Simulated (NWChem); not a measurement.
Geometry relaxation of BF₂ (part 1 of 2)

The run: geometry relaxation of BF₂, multiplicity 2. Method and program: PW6B95/pc-1, ROKS (NWChem 7.3.0).

The atoms were displaced at random from an optimised geometry.

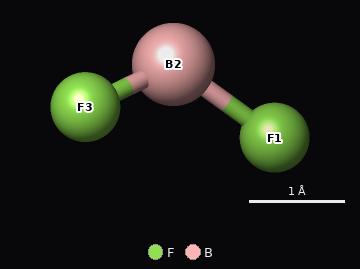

*The input geometry (ball-and-stick view, seen at a tilt; atoms are numbered from 1 in the order of the input).*

Bond lengths as drawn: B–F 1.22 to 1.33 Å.

**The input**
```
start bf2
memory stack 880 mb heap 220 mb global 1100 mb

geometry noautosym
  F      0.493036    -1.020544     0.121384
  B      0.265342     0.289415     0.147297
  F     -0.746040     0.714163    -0.375225
end

basis spherical bse
  * library pc-1
end

dft
  xc pw6b95
  mult 2
  rodft
  cgmin
  grid coarse
  direct
  maxiter 100
  mulliken
  print low
end

driver
  maxiter 50
  xyz bf2
end

task dft optimize
```

Command:
```bash
nwchem bf2.nw > bf2.out
```

**The program's output**
```
Northwest Computational Chemistry Package (NWChem) 7.3.0
             --------------------------------------------------------

           Job information
           ---------------

    nwchem branch   = 7.3.0
    use scalapack   = T
    input           = bf2.nw
    prefix          = bf2.
    data base       = ./bf2.db
    status          = startup
    nproc           =        1

           Memory information
           ------------------

    heap     =     28835834 doubles =      220.0 Mbytes
    stack    =    115343359 doubles =      880.0 Mbytes
    global   =    144179200 doubles =     1100.0 Mbytes (distinct from heap & stack)
    total    =    288358393 doubles =     2200.0 Mbytes
    verify   = yes
    hardfail = no

           Directory information
           ---------------------

  0 permanent = .
  0 scratch   = .

                                NWChem Input Module
                                -------------------

 Scaling coordinates for geometry "geometry" by  1.889725989
 (inverse scale =  0.529177249)

          ------
          auto-z
          ------
  no constraints, skipping    0.0000000000000000
  no constraints, skipping    0.0000000000000000

                             Geometry "geometry" -> ""
                             -------------------------

 Output coordinates in angstroms (scale by  1.889725989 to convert to a.u.)

  No.       Tag          Charge          X              Y              Z
 ---- ---------------- ---------- -------------- -------------- --------------
    1 F                    9.0000     0.53435452    -0.96357209     0.18869200
    2 B                    5.0000     0.30666052     0.34638691     0.21460500
    3 F                    9.0000    -0.70472148     0.77113491    -0.30791700

      Atomic Mass
      -----------

      F                 18.998400
      B                 11.009310

 Effective nuclear repulsion energy (a.u.)      57.0873518873

            Nuclear Dipole moment (a.u.)
            ----------------------------
        X                 Y               Z
 ---------------- ---------------- ----------------
     0.0000000000     0.0000000000     0.0000000000

                                Z-matrix (autoz)
                                --------

 Units are Angstrom for bonds and degrees for angles

      Type          Name      I     J     K     L     M      Value
      ----------- --------  ----- ----- ----- ----- ----- ----------
    1 Stretch                  1     2                       1.32985
    2 Stretch                  2     3                       1.21504
    3 Bend                     1     2     3               118.58639

            XYZ format geometry
            -------------------
     3
 geometry
 F                     0.53435452    -0.96357209     0.18869200
 B                     0.30666052     0.34638691     0.21460500
 F                    -0.70472148     0.77113491    -0.30791700

 ==============================================================================
                                internuclear distances
 ------------------------------------------------------------------------------
       center one      |      center two      | atomic units |  angstroms
 ------------------------------------------------------------------------------
    2 B                |   1 F                |     2.51306  |     1.32985
    3 F                |   2 B                |     2.29610  |     1.21504
 ------------------------------------------------------------------------------
                         number of included internuclear distances:          2
 ==============================================================================

 ==============================================================================
                                 internuclear angles
 ------------------------------------------------------------------------------
        center 1       |       center 2       |       center 3       |  degrees
 ------------------------------------------------------------------------------
    1 F                |   2 B                |   3 F                |   118.59
 ------------------------------------------------------------------------------
                            number of included internuclear angles:          1
 ==============================================================================

 Summary of "ao basis" -> "" (spherical)
 ------------------------------------------------------------------------------
       Tag                 Description            Shells   Functions and Types
 ---------------- ------------------------------  ------  ---------------------
 *                            pc-1                    on all atoms

                           NWChem Geometry Optimization
                           ----------------------------

  no constraints, skipping    0.0000000000000000
 maximum gradient threshold         (gmax) =   0.000450
 rms gradient threshold             (grms) =   0.000300
 maximum cartesian step threshold   (xmax) =   0.001800
 rms cartesian step threshold       (xrms) =   0.001200
 fixed trust radius                (trust) =   0.300000
 maximum step size to saddle      (sadstp) =   0.100000
 energy precision                  (eprec) =   5.0D-06
 maximum number of steps          (nptopt) =   50
 initial hessian option           (inhess) =    0
 line search option               (linopt) =    1
 hessian update option            (modupd) =    1
 saddle point option              (modsad) =    0
 initial eigen-mode to follow     (moddir) =    0
 initial variable to follow       (vardir) =    0
 follow first negative mode     (firstneg) =    T
 apply conjugacy                    (opcg) =    F
 source of zmatrix                         =   autoz

          -------------------
          Energy Minimization
          -------------------

 Names of Z-matrix variables
    1              2              3

 Variables with the same non-blank name are constrained to be equal

 Using diagonal initial Hessian
 Scaling for Hessian diagonals: bonds = 1.00  angles = 0.25  torsions = 0.10

          --------
          Step   0
          --------

                         Geometry "geometry" -> "geometry"
                         ---------------------------------

 Output coordinates in angstroms (scale by  1.889725989 to convert to a.u.)

  No.       Tag          Charge          X              Y              Z
 ---- ---------------- ---------- -------------- -------------- --------------
    1 F                    9.0000     0.53435452    -0.96357209     0.18869200
    2 B                    5.0000     0.30666052     0.34638691     0.21460500
    3 F                    9.0000    -0.70472148     0.77113491    -0.30791700

      Atomic Mass
      -----------

      F                 18.998400
      B                 11.009310

 Effective nuclear repulsion energy (a.u.)      57.0873518873

            Nuclear Dipole moment (a.u.)
            ----------------------------
        X                 Y               Z
 ---------------- ---------------- ----------------
     0.0000000000     0.0000000000     0.0000000000

                                 NWChem DFT Module
                                 -----------------

                      Basis "ao basis" -> "ao basis" (spherical)
                      -----
  [basis functions not shown]

 Summary of "ao basis" -> "ao basis" (spherical)
 ------------------------------------------------------------------------------
       Tag                 Description            Shells   Functions and Types
 ---------------- ------------------------------  ------  ---------------------
 F                            pc-1                   6       14   3s2p1d
 B                            pc-1                   6       14   3s2p1d

  Caching 1-el integrals

         Total DFT energy =     -224.757298087055
      One electron energy =     -424.534918882938
           Coulomb energy =      161.256244407918
    Exchange-Corr. energy =      -18.565975499299
 Nuclear repulsion energy =       57.087351887264

 Numeric. integr. density =       22.999998605505

     Total iterative time =      1.1s

                         DFT ENERGY GRADIENTS

    atom               coordinates                        gradient
                 x          y          z           x          y          z
   1 F       1.009784  -1.820887   0.356576   -0.004927  -0.002449  -0.003080
   2 B       0.579504   0.654576   0.405545   -0.090474   0.049441  -0.045389
   3 F      -1.331730   1.457234  -0.581879    0.095401  -0.046993   0.048469

  no constraints, skipping    0.0000000000000000

@ ---- ---------------- -------- -------- -------- -------- -------- --------
@    0    -224.75729809  0.0D+00  0.11668  0.06753  0.00000  0.00000      1.5

                                Z-matrix (autoz)
                                --------

 Units are Angstrom for bonds and degrees for angles

      Type          Name      I     J     K     L     M      Value     Gradient
      ----------- --------  ----- ----- ----- ----- ----- ---------- ----------
    1 Stretch                  1     2                       1.32985    0.00163
    2 Stretch                  2     3                       1.21504   -0.11668
    3 Bend                     1     2     3               118.58639   -0.00810

  no constraints, skipping    0.0000000000000000
  no constraints, skipping    0.0000000000000000
  no constraints, skipping    0.0000000000000000
  no constraints, skipping    0.0000000000000000
  no constraints, skipping    0.0000000000000000

                                 NWChem DFT Module
                                 -----------------

  Caching 1-el integrals

         Total DFT energy =     -224.766844990206
      One electron energy =     -419.382698418421
           Coulomb energy =      158.711906800646
    Exchange-Corr. energy =      -18.520081510373
 Nuclear repulsion energy =       54.424028137942

 Numeric. integr. density =       22.999967885176

     Total iterative time =      0.8s

 Line search:
     step= 1.00 grad=-2.4D-02 hess= 1.5D-02 energy=   -224.766845 mode=downhill
 new step= 0.82                   predicted energy=   -224.767329
  no constraints, skipping    0.0000000000000000
  no constraints, skipping    0.0000000000000000
  no constraints, skipping    0.0000000000000000
  no constraints, skipping    0.0000000000000000
  no constraints, skipping    0.0000000000000000

          --------
          Step   1
          --------

                         Geometry "geometry" -> "geometry"
                         ---------------------------------

 Output coordinates in angstroms (scale by  1.889725989 to convert to a.u.)

  No.       Tag          Charge          X              Y              Z
 ---- ---------------- ---------- -------------- -------------- --------------
    1 F                    9.0000     0.56348215    -0.98696987     0.20242069
    2 B                    5.0000     0.32134611     0.31899108     0.21968273
    3 F                    9.0000    -0.74853470     0.82192853    -0.32672343

      Atomic Mass
      -----------

      F                 18.998400
      B                 11.009310

 Effective nuclear repulsion energy (a.u.)      54.8768114359

            Nuclear Dipole moment (a.u.)
            ----------------------------
        X                 Y               Z
 ---------------- ---------------- ----------------
    -0.1110069505     0.2070825031    -0.0383821058

                                 NWChem DFT Module
                                 -----------------

  Caching 1-el integrals

         Total DFT energy =     -224.766962823921
      One electron energy =     -420.262697552669
           Coulomb energy =      159.146355366118
    Exchange-Corr. energy =      -18.527432073300
 Nuclear repulsion energy =       54.876811435931

 Numeric. integr. density =       22.999974035092

     Total iterative time =      0.6s

                         DFT ENERGY GRADIENTS

    atom               coordinates                        gradient
                 x          y          z           x          y          z
   1 F       1.064827  -1.865103   0.382520    0.003987  -0.011477   0.000901
   2 B       0.607256   0.602806   0.415140   -0.010700   0.012385  -0.004595
   3 F      -1.414525   1.553220  -0.617418    0.006713  -0.000907   0.003694

  no constraints, skipping    0.0000000000000000

  ---- ---------------- -------- -------- -------- -------- -------- --------
@    1    -224.76696282 -9.7D-03  0.01200  0.00830  0.05467  0.09763      3.2

                                Z-matrix (autoz)
                                --------

 Units are Angstrom for bonds and degrees for angles

      Type          Name      I     J     K     L     M      Value     Gradient
      ----------- --------  ----- ----- ----- ----- ----- ---------- ----------
    1 Stretch                  1     2                       1.32833    0.01200
    2 Stretch                  2     3                       1.30236   -0.00742
    3 Bend                     1     2     3               121.59852    0.00279

  no constraints, skipping    0.0000000000000000
  no constraints, skipping    0.0000000000000000
  no constraints, skipping    0.0000000000000000
  no constraints, skipping    0.0000000000000000

                                 NWChem DFT Module
                                 -----------------

  Caching 1-el integrals
```

The NWChem run behind this (3 atoms in its input) took 6.6 s (wall time) on one thread of Intel Xeon 6975P-C (Granite Rapids). The host was shared with other jobs.
